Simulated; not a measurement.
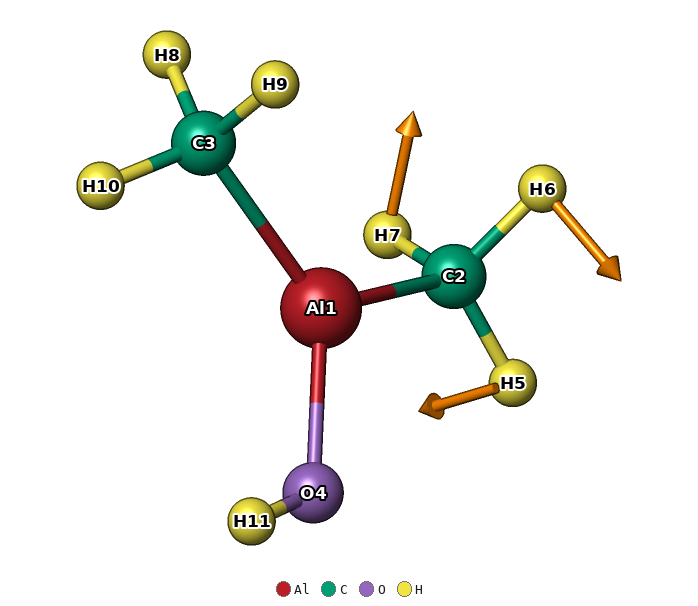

The arrows show one normal mode. Harmonic vibrations computed with RKS PBE0-D4/def2-TZVP at a stationary point of the same level.

Question: Describe the motion.

Answer: A torsion or out-of-plane motion in which bond lengths and bond angles hardly change.

Question: Estimate its harmonic wavenumber.

Answer: 48 cm⁻¹; it is mode 2 of 27 counted from the lowest.

A run of the PBE0-D4/def2-TZVP vibrational analysis behind this (11 atoms in its input) took 47 s (wall time) on 8 threads of Arm Neoverse V2. The host was shared, so the time is rough. The program was a development build.
